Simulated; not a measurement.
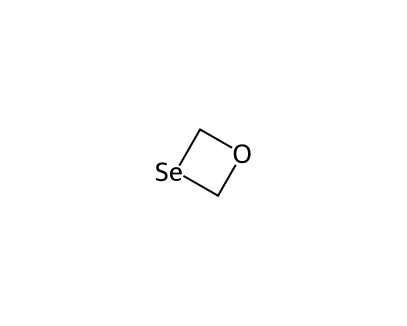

The drawing above gives the connectivity. Computed geometry: PBE0-D4/def2-TZVP optimisation.

Describe the 3D structure.

The molecule is C₂H₄OSe. As SMILES it reads `C1OC[Se]1`. Independent rings (smallest set): 1 of 4 members. Among its groups: ether. This geometry has C2v symmetry. Coordination, clear cases only: 1 O bent; 1 Se bent.

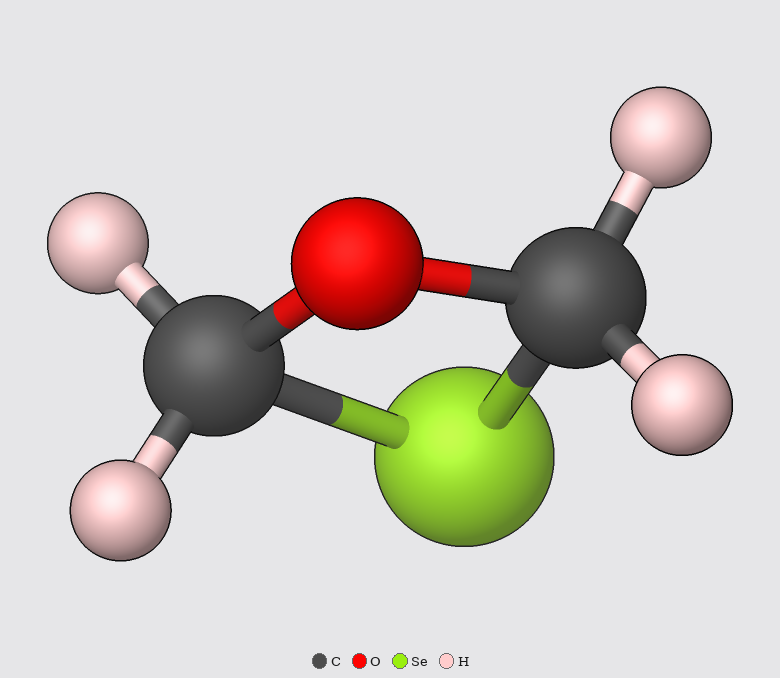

Run time: the PBE0-D4/def2-TZVP relaxation behind this (8 atoms in its input) took 27 s of wall time on 2 threads of Arm Neoverse V2. The host was shared, so the time is rough. The program was a development build.
